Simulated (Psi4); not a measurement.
## Single-point calculation of CH3FSSi

The run: single-point calculation of CH3FSSi. Method and program: PBE0/def2-TZVP, RKS (Psi4 1.11).

The geometry comes from this level: PBE0-D4/def2-TZVP.

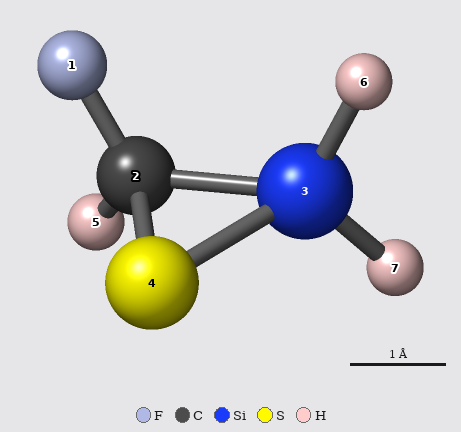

The structure as given in the input (ball-and-stick view, seen at a tilt; atoms are numbered from 1 in the order of the input). Bond lengths as drawn: C–F 1.37 Å, C–H 1.09 Å, C–S 1.84 Å, C–Si 1.86 Å, H–Si 1.48 Å and S–Si 2.09 Å.

## The input (calc.dat)
```
memory 1600 MB

molecule m {
  0 1
  F     -1.909000     0.103100     0.435700
  C     -0.813100     0.144100    -0.378100
  Si     0.883100    -0.025600     0.355100
  S     -0.085400    -1.497300    -0.777900
  H     -1.031700     0.735800    -1.262900
  H      0.977500    -0.211900     1.817300
  H      2.039800     0.683800    -0.235000
  symmetry c1
}

set basis def2-TZVP
set scf_type df
set guess gwh

energy("pbe0")
print_variables()
```

Run on 1 thread of Intel Xeon (Granite Rapids), 16 GiB of memory available, shared host.

Command:
```bash
psi4 calc.dat calc.out -n 1
```

## What the program printed
```
Psi4 1.11 release

   => Loading Basis Set <=

    Name: DEF2-TZVP
    Role: ORBITAL
    Keyword: BASIS

         ---------------------------------------------------------
                                   SCF
                              RKS Reference
                        1 Threads,   1525 MiB Core
         ---------------------------------------------------------

  ==> Geometry <==

    Molecular point group: c1
    Full point group: C1

    Geometry (in Angstrom), charge = 0, multiplicity = 1:

       Center              X                  Y                   Z               Mass
    ------------   -----------------  -----------------  -----------------  -----------------
         F           -1.674374057845     0.567955790488     0.551418448602    18.998403162730
         C           -0.578474057845     0.608955790488    -0.262381551398    12.000000000000
         SI           1.117725942155     0.439255790488     0.470818448602    27.976926534650
         S            0.149225942155    -1.032444209512    -0.662181551398    31.972071174400
         H           -0.797074057845     1.200655790488    -1.147181551398     1.007825032230
         H            1.212125942155     0.252955790488     1.933018448602     1.007825032230
         H            2.274425942155     1.148655790488    -0.119281551398     1.007825032230

  Running in c1 symmetry.

  Rotational constants: A =      0.20800  B =      0.14823  C =      0.09608 [cm^-1]
  Rotational constants: A =   6235.81530  B =   4443.95940  C =   2880.41204 [MHz]
  Nuclear repulsion =  213.440671552332788

  Charge       = 0
  Multiplicity = 1
  Electrons    = 48
  Nalpha       = 24
  Nbeta        = 24

  ==> Algorithm <==

  SCF Algorithm Type is DF.
  DIIS enabled.
  MOM disabled.
  Fractional occupation disabled.
  Guess Type is GWH.
  Energy threshold   = 1.00e-06
  Density threshold  = 1.00e-06
  Integral threshold = 1.00e-12

  ==> Primary Basis <==

  Basis Set: DEF2-TZVP
    Blend: DEF2-TZVP
    Number of shells: 60
    Number of basis functions: 154
    Number of Cartesian functions: 174
    Spherical Harmonics?: true
    Max angular momentum: 3

  ==> DFT Potential <==

   => LibXC <=

    Version 7.1.2

   => Composite Functional: PBE0 <=

    PBE0 Hyb-GGA Exchange-Correlation Functional

    Deriv               =              1
    GGA                 =           TRUE
    Meta                =          FALSE

    Exchange Hybrid     =           TRUE
    MP2 Hybrid          =          FALSE

   => Exchange Functionals <=

    0.7500   Perdew, Burke & Ernzerhof

   => Exact (HF) Exchange <=

    0.2500               HF

   => Correlation Functionals <=

    1.0000   Perdew, Burke & Ernzerhof

   => LibXC Density Thresholds  <==

    XC_HYB_GGA_XC_PBEH:  1.00E-15

   => Molecular Quadrature <=

    Radial Scheme          =       TREUTLER
    Pruning Scheme         =           NONE
    Nuclear Scheme         =       TREUTLER

    Blocking Scheme        =         OCTREE
    BS radius alpha        =              1
    Pruning alpha          =              1
    Radial Points          =             75
    Spherical Points       =            302
    Total Points           =         151350
    Total Blocks           =           1186
    Max Points             =            256
    Max Functions          =            150
    Weights Tolerance      =       1.00E-15

   => Loading Basis Set <=

    Name: (DEF2-TZVP AUX)
    Role: JKFIT
    Keyword: DF_BASIS_SCF

  ==> Integral Setup <==

  DFHelper Memory: AOs need 0.086 GiB; user supplied 0.601 GiB.
  SCF_SUBTYPE=INCORE selected. In-core MEM_DF algorithm will be used.
  Using in-core AOs.

  ==> MemDFJK: Density-Fitted J/K Matrices <==

    J tasked:                   Yes
    K tasked:                   Yes
    wK tasked:                   No
    Memory [MiB]:               615
    Algorithm:                 Core
    Schwarz Cutoff:           1E-12
    Mask sparsity (%):       2.8757
    Fitting Condition:        1E-10

   => Auxiliary Basis Set <=

  Basis Set: (DEF2-TZVP AUX)
    Blend: DEF2-UNIVERSAL-JKFIT
    Number of shells: 144
    Number of basis functions: 462
    Number of Cartesian functions: 552
    Spherical Harmonics?: true
    Max angular momentum: 4

  Cached 100.0% of DFT collocation blocks in 0.516 [GiB].

  Minimum eigenvalue in the overlap matrix is 1.1420262965E-03.
  Reciprocal condition number of the overlap matrix is 1.7362964405E-04.
    Using symmetric orthogonalization.

  ==> Pre-Iterations <==

  SCF Guess: Generalized Wolfsberg-Helmholtz applied to core Hamiltonian.

   -------------------------------------------------------
    Irrep   Nso     Nmo     Nalpha   Nbeta   Ndocc  Nsocc
   -------------------------------------------------------
     A        154     154      24      24      24       0
   -------------------------------------------------------
    Total     154     154      24      24      24       0
   -------------------------------------------------------

  ==> Iterations <==

                           Total Energy        Delta E     RMS |[F,P]|

   @DF-RKS iter   1:  -809.03375724291368   -8.09034e+02   1.29923e-01 ADIIS
   @DF-RKS iter   2:  -800.10412893593298    8.92963e+00   3.28233e-02 DIIS/ADIIS
   @DF-RKS iter   3:  -813.24047033997329   -1.31363e+01   2.94060e-02 DIIS/ADIIS
   @DF-RKS iter   4:  -824.21037898397879   -1.09699e+01   1.31319e-02 DIIS/ADIIS
   @DF-RKS iter   5:  -824.19486143821814    1.55175e-02   1.27035e-02 DIIS/ADIIS
   @DF-RKS iter   6:  -826.89390474810898   -2.69904e+00   3.98705e-03 DIIS/ADIIS
   @DF-RKS iter   7:  -827.07100034661346   -1.77096e-01   1.51815e-03 DIIS/ADIIS
   @DF-RKS iter   8:  -827.09589312412402   -2.48928e-02   4.44764e-04 DIIS/ADIIS
   @DF-RKS iter   9:  -827.09911449369815   -3.22137e-03   5.17419e-05 DIIS
   @DF-RKS iter  10:  -827.09914295575311   -2.84621e-05   2.59850e-05 DIIS
   @DF-RKS iter  11:  -827.09915218691299   -9.23116e-06   8.30067e-06 DIIS
   @DF-RKS iter  12:  -827.09915306672985   -8.79817e-07   3.41020e-06 DIIS
   @DF-RKS iter  13:  -827.09915317589014   -1.09160e-07   6.71621e-07 DIIS
  Energy and wave function converged.

  ==> Post-Iterations <==

   Electrons on quadrature grid:
      Ntotal   =   48.0000000035 ; deviation = 3.460e-09

    Orbital Energies [Eh]
    ---------------------

    Doubly Occupied:

       1A    -89.026348     2A    -66.276981     3A    -24.773198
       4A    -10.334498     5A     -8.006136     6A     -5.941613
       7A     -5.939398     8A     -5.935123     9A     -5.358309
      10A     -3.693410    11A     -3.691415    12A     -3.690555
      13A     -1.247342    14A     -0.824891    15A     -0.647578
      16A     -0.560499    17A     -0.535536    18A     -0.484245
      19A     -0.471621    20A     -0.397209    21A     -0.391519
      22A     -0.336577    23A     -0.292055    24A     -0.276517

    Virtual:

      25A     -0.025979    26A      0.003960    27A      0.029992
      28A      0.035782    29A      0.057494    30A      0.096545
      31A      0.116086    32A      0.145303    33A      0.161087
      34A      0.171025    35A      0.191020    36A      0.215951
      37A      0.227538    38A      0.240729    39A      0.252830
      40A      0.286042    41A      0.322022    42A      0.327460
      43A      0.358398    44A      0.374783    45A      0.377271
      46A      0.403389    47A      0.423208    48A      0.446034
      49A      0.487916    50A      0.498170    51A      0.504420
      52A      0.570236    53A      0.586658    54A      0.589764
      55A      0.611825    56A      0.688506    57A      0.719718
      58A      0.764137    59A      0.827254    60A      0.844432
      61A      0.864087    62A      0.886871    63A      0.937555
      64A      0.963986    65A      0.985298    66A      0.998763
      67A      1.025443    68A      1.043220    69A      1.074995
      70A      1.078606    71A      1.140763    72A      1.160719
      73A      1.201112    74A      1.219256    75A      1.248948
      76A      1.272951    77A      1.331121    78A      1.381560
      79A      1.487028    80A      1.489361    81A      1.515401
      82A      1.528354    83A      1.540254    84A      1.585607
      85A      1.602912    86A      1.624661    87A      1.637602
      88A      1.711657    89A      1.739164    90A      1.765324
      91A      1.793642    92A      1.836368    93A      1.850606
      94A      1.859653    95A      1.877295    96A      1.916504
      97A      1.943977    98A      1.993073    99A      1.999228
     100A      2.035271   101A      2.152238   102A      2.193347
     103A      2.234216   104A      2.260342   105A      2.293733
     106A      2.332787   107A      2.396338   108A      2.410278
     109A      2.495115   110A      2.518526   111A      2.539954
     112A      2.719833   113A      2.743645   114A      2.763120
     115A      2.871603   116A      2.878060   117A      3.044843
     118A      3.128539   119A      3.151521   120A      3.218942
     121A      3.252152   122A      3.318280   123A      3.337581
     124A      3.435187   125A      3.539410   126A      3.581915
     127A      3.622044   128A      3.759647   129A      3.790237
     130A      3.954990   131A      4.251867   132A      5.145269
     133A      6.173735   134A      6.209613   135A      6.567430
     136A      6.890687   137A      6.891368   138A      6.969009
     139A      6.982697   140A      7.212891   141A      7.253785
     142A      7.300977   143A      8.352799   144A      8.381540
     145A      8.758204   146A      8.808489   147A      8.963362
     148A      9.012664   149A      9.068736   150A      9.420385
     151A     11.159635   152A     18.908686   153A     22.278513
     154A     57.239963

    Final Occupation by Irrep:
              A
    DOCC [    24 ]
    NA   [    24 ]
    NB   [    24 ]

  @DF-RKS Final Energy:  -827.09915317589014

   => Energetics <=

    Nuclear Repulsion Energy =            213.4406715523327875
    One-Electron Energy =               -1568.9011906197945336
    Two-Electron Energy =                 576.1905334155334231
    DFT Exchange-Correlation Energy =     -47.8291675239618286
    Empirical Dispersion Energy =           0.0000000000000000
    VV10 Nonlocal Energy =                  0.0000000000000000
    Total Energy =                       -827.0991531758901374

Computation Completed

Properties will be evaluated at   0.000000,   0.000000,   0.000000 [a0]

Properties computed using the SCF density matrix

 Multipole Moments:

 ------------------------------------------------------------------------------------
     Multipole            Electronic (a.u.)      Nuclear  (a.u.)        Total (a.u.)
 ------------------------------------------------------------------------------------

 L = 1.  Multiply by 2.5417464519 to convert [e a0] to [Debye]
 Dipole X            :         -3.4601516            4.1291370            0.6689855
 Dipole Y            :         -1.3782398            1.8860940            0.5078542
 Dipole Z            :         -0.1270813            0.0974825           -0.0295987
 Magnitude           :                                                    0.8404365

 ------------------------------------------------------------------------------------

	total time  =          6 seconds =       0.10 minutes

  Variable Map:
  ----------------------------------------------------------------------------
  "CURRENT ENERGY"              =>    -827.099153175890
  "CURRENT REFERENCE ENERGY"    =>    -827.099153175890
  "DD SOLVATION ENERGY"         =>       0.000000000000
  "DFT FUNCTIONAL TOTAL ENERGY" =>    -827.099153175890
  "DFT TOTAL ENERGY"            =>    -827.099153175890
  "DFT VV10 ENERGY"             =>       0.000000000000
  "DFT XC ENERGY"               =>     -47.829167523962
  "GRID ELECTRONS ALPHA"        =>      24.000000001730
  "GRID ELECTRONS BETA"         =>      24.000000001730
  "GRID ELECTRONS TOTAL"        =>      48.000000003460
  "NUCLEAR REPULSION ENERGY"    =>     213.440671552333
  "ONE-ELECTRON ENERGY"         =>   -1568.901190619795
  "PCM POLARIZATION ENERGY"     =>       0.000000000000
  "PE ENERGY"                   =>       0.000000000000
  "SCF ITERATION ENERGY"        =>    -827.099153175890
  "SCF ITERATIONS"              =>      13.000000000000
  "SCF TOTAL ENERGY"            =>    -827.099153175890
  "TWO-ELECTRON ENERGY"         =>     576.190533415533
  "XC GRID RADIAL POINTS"       =>      75.000000000000
  "XC GRID SPHERICAL POINTS"    =>     302.000000000000
  "XC GRID TOTAL POINTS"        =>  151350.000000000000

  Array Variable Map:
  ----------------------------------------------------------------------------
  "CURRENT DIPOLE"              =>       0.668985488326 ... -0.029598738856 1 by 3
  "SCF DIPOLE"                  =>       0.668985488326 ... -0.029598738856 1 by 3
  "SCF TOTAL ENERGIES"          =>    -809.033757242914 ... -827.099153175890 1 by 13

    Psi4 run time: 0:00:06.66
```

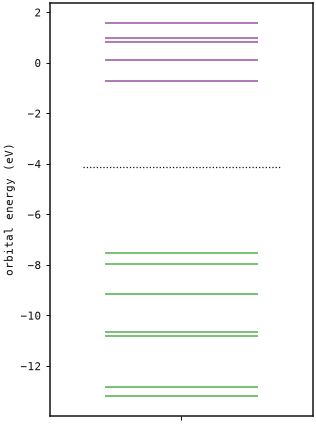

Orbital energies near the frontier; the dotted line parts filled from empty levels, and levels within 0.02 eV of each other stand side by side. Highest filled −7.52 eV, lowest empty −0.71 eV, 6.81 eV apart.

## Key numbers

| quantity | value |
| --- | --- |
| outcome | converged |
| total energy | −827.099153 hartree |
| basis functions | 154 |
| HOMO | −7.52 eV |
| LUMO | −0.71 eV |
| dipole moment | 2.14 D |
| wall time | 7.5 s |
| peak memory | 0.82 GiB |
